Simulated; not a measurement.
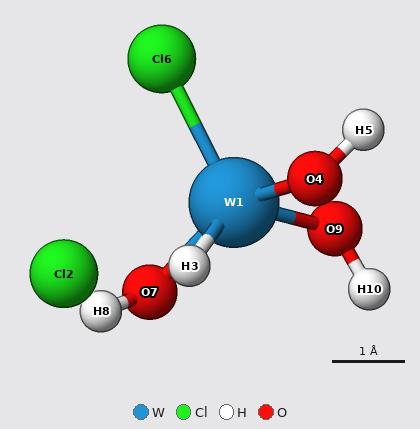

Figure 1. The structure as given in the input (ball-and-stick view, seen at a tilt; atoms are numbered from 1 in the order of the input). Sticks mark near contacts. Bond lengths as drawn: Cl–W 2.28 Å, H–O 0.98 to 1.04 Å, H–W 1.75 Å and O–W 1.85 to 1.91 Å.

WH4Cl2O3: molecular dynamics (part 1 of 3)

System: WH4Cl2O3.
Method: RKS PBE/def2-SVP.

It belongs to a series of runs on one base structure; here: dynamics from the highest image of the converged band. Figures and captions count atoms from 1; the log counts them from 0 in places.

### Input file
```yaml
crystal:
  periodic: [false, false, false]
  atoms:
    - { symbol: W, position_ang: [-0.278282, 0.036905, -0.31811] }
    - { symbol: Cl, position_ang: [1.017575, -0.622291, 2.53361] }
    - { symbol: H, position_ang: [0.952426, 0.237351, 0.908625] }
    - { symbol: O, position_ang: [0.077304, 1.904067, -0.140765] }
    - { symbol: H, position_ang: [-0.543771, 2.460127, -0.668635] }
    - { symbol: Cl, position_ang: [-2.375089, -0.123638, 0.559095] }
    - { symbol: O, position_ang: [0.515972, -1.613485, -0.051605] }
    - { symbol: H, position_ang: [0.938675, -1.666543, 0.898524] }
    - { symbol: O, position_ang: [-0.181129, 0.044164, -2.205976] }
    - { symbol: H, position_ang: [0.702719, 0.135744, -2.628264] }
basis:
  gaussian: { orbitals: def2-SVP }
hamiltonian:
  xc: pbe
md:
  timestep: 0.5
  n_steps: 200
  ensemble: nve
  temperature: 300.0
  initial_velocities: maxwell_boltzmann
  seed: 9463
```

Command:
```bash
dft run input.yaml --threads 4 --pin off --max-ram 5120MiB --backend cpu --events-out ev --progress --plain --runs-dir out
```

### Log
```
Engine: dft, x86_64-unknown-linux-gnu
Functional definition: PBE
  parameter kappa = 0.804
  parameter beta = 0.06672455060314922
  exchange = pbe_x(kappa = kappa, mu = beta*pi^2/3)
  correlation = pbe_c(beta = beta)
1358 factors; their error is unknown
mean field evaluation 1: about -33035.5003 eV, gradient 9.6e1 eV
mean field evaluation 2: about -32775.5712 eV, gradient 3.1e2 eV
mean field evaluation 4: about -33046.8889 eV, gradient 5.2e1 eV
mean field evaluation 8: about -33053.0114 eV, gradient 1.2e0 eV
mean field evaluation 16: about -33052.9451 eV, gradient 1.7e-2 eV
mean field -33052.94507132 eV, -1214.6733272800 hartree, gradient 4.4e-5 eV, S^2 0.000000; 0 other end points of the search recorded, 0 dependent functions left out
the calculation of the forces begins
reference -33052.94514058 eV, -1214.6733298255 hartree; 38, 38 occupied and 92, 92 virtual orbitals, 1358 factors
md step     0: t =     0.00 fs  T =   300.0 K  F+E_penalty+E_count = -33052.94507132 eV  E_kin = 0.310224 eV  conserved = -33052.63484732 eV  (34 SCF iters)
these checks for a lower state are left out or cut short: starts, cluster_reference, orbital_swaps, neighbouring_geometries, increment
1358 factors; their error is unknown
mean field -33052.93694456 eV, -1214.6730286272 hartree, gradient 1.1e-5 eV, S^2 0.000000; 0 other end points of the search recorded, 0 dependent functions left out
the calculation of the forces begins
reference -33052.93701385 eV, -1214.6730311735 hartree; 38, 38 occupied and 92, 92 virtual orbitals, 1358 factors
md step     1: t =     0.50 fs  T =   292.4 K  F+E_penalty+E_count = -33052.93694456 eV  E_kin = 0.302351 eV  conserved = -33052.63459354 eV  (36 SCF iters)
[... from here on the SCF iterations and repeated set-up lines of each step are left out, up to the last step ...]
md step     2: t =     1.00 fs  T =   271.9 K  F+E_penalty+E_count = -33052.91524742 eV  E_kin = 0.281195 eV  conserved = -33052.63405251 eV  (36 SCF iters)
md step     3: t =     1.50 fs  T =   246.4 K  F+E_penalty+E_count = -33052.88819167 eV  E_kin = 0.254775 eV  conserved = -33052.63341623 eV  (36 SCF iters)
md step     4: t =     2.00 fs  T =   224.8 K  F+E_penalty+E_count = -33052.86540545 eV  E_kin = 0.232422 eV  conserved = -33052.63298309 eV  (36 SCF iters)
md step     5: t =     2.50 fs  T =   213.2 K  F+E_penalty+E_count = -33052.85339913 eV  E_kin = 0.220432 eV  conserved = -33052.63296733 eV  (36 SCF iters)
md step     6: t =     3.00 fs  T =   211.8 K  F+E_penalty+E_count = -33052.85237734 eV  E_kin = 0.219058 eV  conserved = -33052.63331949 eV  (36 SCF iters)
md step     7: t =     3.50 fs  T =   215.8 K  F+E_penalty+E_count = -33052.85693222 eV  E_kin = 0.223162 eV  conserved = -33052.63377040 eV  (37 SCF iters)
md step     8: t =     4.00 fs  T =   218.5 K  F+E_penalty+E_count = -33052.85999439 eV  E_kin = 0.225940 eV  conserved = -33052.63405470 eV  (37 SCF iters)
md step     9: t =     4.50 fs  T =   215.4 K  F+E_penalty+E_count = -33052.85686278 eV  E_kin = 0.222789 eV  conserved = -33052.63407343 eV  (37 SCF iters)
md step    10: t =     5.00 fs  T =   206.0 K  F+E_penalty+E_count = -33052.84686908 eV  E_kin = 0.212983 eV  conserved = -33052.63388629 eV  (37 SCF iters)
md step    11: t =     5.50 fs  T =   192.5 K  F+E_penalty+E_count = -33052.83262748 eV  E_kin = 0.199011 eV  conserved = -33052.63361658 eV  (37 SCF iters)
md step    12: t =     6.00 fs  T =   178.7 K  F+E_penalty+E_count = -33052.81819301 eV  E_kin = 0.184818 eV  conserved = -33052.63337491 eV  (37 SCF iters)
md step    13: t =     6.50 fs  T =   168.3 K  F+E_penalty+E_count = -33052.80730727 eV  E_kin = 0.174076 eV  conserved = -33052.63323147 eV  (37 SCF iters)
md step    14: t =     7.00 fs  T =   163.4 K  F+E_penalty+E_count = -33052.80222677 eV  E_kin = 0.169008 eV  conserved = -33052.63321876 eV  (36 SCF iters)
md step    15: t =     7.50 fs  T =   164.2 K  F+E_penalty+E_count = -33052.80315309 eV  E_kin = 0.169812 eV  conserved = -33052.63334110 eV  (36 SCF iters)
md step    16: t =     8.00 fs  T =   168.8 K  F+E_penalty+E_count = -33052.80815142 eV  E_kin = 0.174574 eV  conserved = -33052.63357735 eV  (37 SCF iters)
md step    17: t =     8.50 fs  T =   173.7 K  F+E_penalty+E_count = -33052.81352004 eV  E_kin = 0.179645 eV  conserved = -33052.63387505 eV  (36 SCF iters)
md step    18: t =     9.00 fs  T =   174.6 K  F+E_penalty+E_count = -33052.81468594 eV  E_kin = 0.180544 eV  conserved = -33052.63414203 eV  (36 SCF iters)
md step    19: t =     9.50 fs  T =   167.7 K  F+E_penalty+E_count = -33052.80770534 eV  E_kin = 0.173450 eV  conserved = -33052.63425520 eV  (36 SCF iters)
md step    20: t =    10.00 fs  T =   151.9 K  F+E_penalty+E_count = -33052.79117073 eV  E_kin = 0.157063 eV  conserved = -33052.63410762 eV  (37 SCF iters)
md step    21: t =    10.50 fs  T =   129.6 K  F+E_penalty+E_count = -33052.76774167 eV  E_kin = 0.134043 eV  conserved = -33052.63369888 eV  (37 SCF iters)
md step    22: t =    11.00 fs  T =   107.1 K  F+E_penalty+E_count = -33052.74397560 eV  E_kin = 0.110774 eV  conserved = -33052.63320176 eV  (37 SCF iters)
md step    23: t =    11.50 fs  T =    91.6 K  F+E_penalty+E_count = -33052.72759305 eV  E_kin = 0.094695 eV  conserved = -33052.63289814 eV  (37 SCF iters)
md step    24: t =    12.00 fs  T =    87.3 K  F+E_penalty+E_count = -33052.72325448 eV  E_kin = 0.090282 eV  conserved = -33052.63297244 eV  (37 SCF iters)
md step    25: t =    12.50 fs  T =    93.3 K  F+E_penalty+E_count = -33052.72985318 eV  E_kin = 0.096501 eV  conserved = -33052.63335169 eV  (37 SCF iters)
md step    26: t =    13.00 fs  T =   104.2 K  F+E_penalty+E_count = -33052.74157511 eV  E_kin = 0.107799 eV  conserved = -33052.63377616 eV  (37 SCF iters)
md step    27: t =    13.50 fs  T =   113.8 K  F+E_penalty+E_count = -33052.75173774 eV  E_kin = 0.117722 eV  conserved = -33052.63401532 eV  (37 SCF iters)
md step    28: t =    14.00 fs  T =   118.3 K  F+E_penalty+E_count = -33052.75632720 eV  E_kin = 0.122326 eV  conserved = -33052.63400135 eV  (37 SCF iters)
md step    29: t =    14.50 fs  T =   117.4 K  F+E_penalty+E_count = -33052.75519576 eV  E_kin = 0.121391 eV  conserved = -33052.63380507 eV  (37 SCF iters)
md step    30: t =    15.00 fs  T =   113.7 K  F+E_penalty+E_count = -33052.75112014 eV  E_kin = 0.117574 eV  conserved = -33052.63354576 eV  (37 SCF iters)
md step    31: t =    15.50 fs  T =   110.9 K  F+E_penalty+E_count = -33052.74800562 eV  E_kin = 0.114681 eV  conserved = -33052.63332429 eV  (37 SCF iters)
md step    32: t =    16.00 fs  T =   112.2 K  F+E_penalty+E_count = -33052.74927204 eV  E_kin = 0.116069 eV  conserved = -33052.63320274 eV  (37 SCF iters)
md step    33: t =    16.50 fs  T =   119.5 K  F+E_penalty+E_count = -33052.75680861 eV  E_kin = 0.123599 eV  conserved = -33052.63320927 eV  (37 SCF iters)
md step    34: t =    17.00 fs  T =   132.6 K  F+E_penalty+E_count = -33052.77047949 eV  E_kin = 0.137133 eV  conserved = -33052.63334668 eV  (37 SCF iters)
md step    35: t =    17.50 fs  T =   149.4 K  F+E_penalty+E_count = -33052.78807462 eV  E_kin = 0.154481 eV  conserved = -33052.63359370 eV  (37 SCF iters)
md step    36: t =    18.00 fs  T =   166.1 K  F+E_penalty+E_count = -33052.80569053 eV  E_kin = 0.171793 eV  conserved = -33052.63389714 eV  (37 SCF iters)
md step    37: t =    18.50 fs  T =   178.4 K  F+E_penalty+E_count = -33052.81864100 eV  E_kin = 0.184477 eV  conserved = -33052.63416351 eV  (37 SCF iters)
md step    38: t =    19.00 fs  T =   182.5 K  F+E_penalty+E_count = -33052.82297894 eV  E_kin = 0.188710 eV  conserved = -33052.63426849 eV  (36 SCF iters)
md step    39: t =    19.50 fs  T =   177.3 K  F+E_penalty+E_count = -33052.81740448 eV  E_kin = 0.183293 eV  conserved = -33052.63411103 eV  (37 SCF iters)
md step    40: t =    20.00 fs  T =   165.4 K  F+E_penalty+E_count = -33052.80469570 eV  E_kin = 0.170990 eV  conserved = -33052.63370608 eV  (37 SCF iters)
md step    41: t =    20.50 fs  T =   152.8 K  F+E_penalty+E_count = -33052.79129972 eV  E_kin = 0.158055 eV  conserved = -33052.63324518 eV  (37 SCF iters)
md step    42: t =    21.00 fs  T =   146.3 K  F+E_penalty+E_count = -33052.78433185 eV  E_kin = 0.151320 eV  conserved = -33052.63301161 eV  (37 SCF iters)
md step    43: t =    21.50 fs  T =   149.1 K  F+E_penalty+E_count = -33052.78735379 eV  E_kin = 0.154193 eV  conserved = -33052.63316099 eV  (37 SCF iters)
md step    44: t =    22.00 fs  T =   159.1 K  F+E_penalty+E_count = -33052.79810161 eV  E_kin = 0.164522 eV  conserved = -33052.63357927 eV  (37 SCF iters)
md step    45: t =    22.50 fs  T =   170.4 K  F+E_penalty+E_count = -33052.81015283 eV  E_kin = 0.176166 eV  conserved = -33052.63398635 eV  (37 SCF iters)
md step    46: t =    23.00 fs  T =   176.9 K  F+E_penalty+E_count = -33052.81707768 eV  E_kin = 0.182914 eV  conserved = -33052.63416330 eV  (37 SCF iters)
md step    47: t =    23.50 fs  T =   175.8 K  F+E_penalty+E_count = -33052.81582605 eV  E_kin = 0.181758 eV  conserved = -33052.63406811 eV  (37 SCF iters)
md step    48: t =    24.00 fs  T =   168.0 K  F+E_penalty+E_count = -33052.80753479 eV  E_kin = 0.173740 eV  conserved = -33052.63379479 eV  (37 SCF iters)
md step    49: t =    24.50 fs  T =   157.4 K  F+E_penalty+E_count = -33052.79622343 eV  E_kin = 0.162747 eV  conserved = -33052.63347616 eV  (37 SCF iters)
md step    50: t =    25.00 fs  T =   148.5 K  F+E_penalty+E_count = -33052.78677375 eV  E_kin = 0.153555 eV  conserved = -33052.63321897 eV  (37 SCF iters)
md step    51: t =    25.50 fs  T =   145.2 K  F+E_penalty+E_count = -33052.78320757 eV  E_kin = 0.150119 eV  conserved = -33052.63308898 eV  (36 SCF iters)
md step    52: t =    26.00 fs  T =   149.4 K  F+E_penalty+E_count = -33052.78759269 eV  E_kin = 0.154478 eV  conserved = -33052.63311496 eV  (36 SCF iters)
md step    53: t =    26.50 fs  T =   160.8 K  F+E_penalty+E_count = -33052.79954275 eV  E_kin = 0.166245 eV  conserved = -33052.63329818 eV  (36 SCF iters)
md step    54: t =    27.00 fs  T =   176.6 K  F+E_penalty+E_count = -33052.81620729 eV  E_kin = 0.182596 eV  conserved = -33052.63361113 eV  (36 SCF iters)
md step    55: t =    27.50 fs  T =   192.2 K  F+E_penalty+E_count = -33052.83276847 eV  E_kin = 0.198781 eV  conserved = -33052.63398757 eV  (36 SCF iters)
md step    56: t =    28.00 fs  T =   202.4 K  F+E_penalty+E_count = -33052.84356884 eV  E_kin = 0.209254 eV  conserved = -33052.63431509 eV  (36 SCF iters)
md step    57: t =    28.50 fs  T =   202.6 K  F+E_penalty+E_count = -33052.84392756 eV  E_kin = 0.209476 eV  conserved = -33052.63445166 eV  (36 SCF iters)
md step    58: t =    29.00 fs  T =   191.5 K  F+E_penalty+E_count = -33052.83229689 eV  E_kin = 0.198003 eV  conserved = -33052.63429404 eV  (36 SCF iters)
md step    59: t =    29.50 fs  T =   172.0 K  F+E_penalty+E_count = -33052.81169439 eV  E_kin = 0.177817 eV  conserved = -33052.63387753 eV  (37 SCF iters)
md step    60: t =    30.00 fs  T =   150.4 K  F+E_penalty+E_count = -33052.78897857 eV  E_kin = 0.155564 eV  conserved = -33052.63341485 eV  (37 SCF iters)
md step    61: t =    30.50 fs  T =   133.8 K  F+E_penalty+E_count = -33052.77154469 eV  E_kin = 0.138372 eV  conserved = -33052.63317304 eV  (36 SCF iters)
md step    62: t =    31.00 fs  T =   125.8 K  F+E_penalty+E_count = -33052.76332805 eV  E_kin = 0.130069 eV  conserved = -33052.63325917 eV  (37 SCF iters)
md step    63: t =    31.50 fs  T =   125.4 K  F+E_penalty+E_count = -33052.76319124 eV  E_kin = 0.129648 eV  conserved = -33052.63354342 eV  (37 SCF iters)
md step    64: t =    32.00 fs  T =   128.6 K  F+E_penalty+E_count = -33052.76677347 eV  E_kin = 0.132964 eV  conserved = -33052.63380958 eV  (37 SCF iters)
md step    65: t =    32.50 fs  T =   131.3 K  F+E_penalty+E_count = -33052.76973026 eV  E_kin = 0.135797 eV  conserved = -33052.63393284 eV  (37 SCF iters)
md step    66: t =    33.00 fs  T =   131.4 K  F+E_penalty+E_count = -33052.76976281 eV  E_kin = 0.135847 eV  conserved = -33052.63391560 eV  (37 SCF iters)
md step    67: t =    33.50 fs  T =   128.6 K  F+E_penalty+E_count = -33052.76677853 eV  E_kin = 0.132964 eV  conserved = -33052.63381410 eV  (36 SCF iters)
md step    68: t =    34.00 fs  T =   124.2 K  F+E_penalty+E_count = -33052.76210261 eV  E_kin = 0.128421 eV  conserved = -33052.63368169 eV  (37 SCF iters)
md step    69: t =    34.50 fs  T =   120.0 K  F+E_penalty+E_count = -33052.75761540 eV  E_kin = 0.124056 eV  conserved = -33052.63355895 eV  (37 SCF iters)
md step    70: t =    35.00 fs  T =   117.6 K  F+E_penalty+E_count = -33052.75505612 eV  E_kin = 0.121575 eV  conserved = -33052.63348132 eV  (37 SCF iters)
md step    71: t =    35.50 fs  T =   117.9 K  F+E_penalty+E_count = -33052.75542977 eV  E_kin = 0.121949 eV  conserved = -33052.63348077 eV  (36 SCF iters)
md step    72: t =    36.00 fs  T =   120.8 K  F+E_penalty+E_count = -33052.75851660 eV  E_kin = 0.124941 eV  conserved = -33052.63357564 eV  (37 SCF iters)
md step    73: t =    36.50 fs  T =   124.6 K  F+E_penalty+E_count = -33052.76263639 eV  E_kin = 0.128882 eV  conserved = -33052.63375467 eV  (37 SCF iters)
md step    74: t =    37.00 fs  T =   126.6 K  F+E_penalty+E_count = -33052.76490093 eV  E_kin = 0.130939 eV  conserved = -33052.63396185 eV  (37 SCF iters)
md step    75: t =    37.50 fs  T =   123.8 K  F+E_penalty+E_count = -33052.76216187 eV  E_kin = 0.128068 eV  conserved = -33052.63409396 eV  (37 SCF iters)
md step    76: t =    38.00 fs  T =   114.7 K  F+E_penalty+E_count = -33052.75263853 eV  E_kin = 0.118609 eV  conserved = -33052.63402970 eV  (37 SCF iters)
md step    77: t =    38.50 fs  T =   100.6 K  F+E_penalty+E_count = -33052.73769386 eV  E_kin = 0.103981 eV  conserved = -33052.63371288 eV  (37 SCF iters)
md step    78: t =    39.00 fs  T =    86.3 K  F+E_penalty+E_count = -33052.72252342 eV  E_kin = 0.089280 eV  conserved = -33052.63324353 eV  (36 SCF iters)
md step    79: t =    39.50 fs  T =    78.9 K  F+E_penalty+E_count = -33052.71446573 eV  E_kin = 0.081586 eV  conserved = -33052.63287982 eV  (37 SCF iters)
md step    80: t =    40.00 fs  T =    83.4 K  F+E_penalty+E_count = -33052.71908240 eV  E_kin = 0.086214 eV  conserved = -33052.63286877 eV  (38 SCF iters)
md step    81: t =    40.50 fs  T =    99.9 K  F+E_penalty+E_count = -33052.73652514 eV  E_kin = 0.103293 eV  conserved = -33052.63323226 eV  (37 SCF iters)
md step    82: t =    41.00 fs  T =   123.3 K  F+E_penalty+E_count = -33052.76122249 eV  E_kin = 0.127478 eV  conserved = -33052.63374488 eV  (37 SCF iters)
md step    83: t =    41.50 fs  T =   146.1 K  F+E_penalty+E_count = -33052.78519285 eV  E_kin = 0.151062 eV  conserved = -33052.63413117 eV  (37 SCF iters)
md step    84: t =    42.00 fs  T =   162.4 K  F+E_penalty+E_count = -33052.80220128 eV  E_kin = 0.167944 eV  conserved = -33052.63425746 eV  (37 SCF iters)
md step    85: t =    42.50 fs  T =   170.0 K  F+E_penalty+E_count = -33052.80993781 eV  E_kin = 0.175779 eV  conserved = -33052.63415849 eV  (37 SCF iters)
md step    86: t =    43.00 fs  T =   169.9 K  F+E_penalty+E_count = -33052.80967235 eV  E_kin = 0.175723 eV  conserved = -33052.63394964 eV  (37 SCF iters)
md step    87: t =    43.50 fs  T =   165.2 K  F+E_penalty+E_count = -33052.80457469 eV  E_kin = 0.170835 eV  conserved = -33052.63373991 eV  (37 SCF iters)
md step    88: t =    44.00 fs  T =   159.0 K  F+E_penalty+E_count = -33052.79801670 eV  E_kin = 0.164424 eV  conserved = -33052.63359222 eV  (37 SCF iters)
md step    89: t =    44.50 fs  T =   153.7 K  F+E_penalty+E_count = -33052.79250998 eV  E_kin = 0.158984 eV  conserved = -33052.63352583 eV  (37 SCF iters)
```

Run time: a run of the PBE/def2-SVP dynamics calculation behind this (10 atoms in its input) took 5 min of wall time on 4 threads of Arm Neoverse V2, with a peak memory of 0.21 GiB. The host was shared, so the time is rough. The program was a development build.
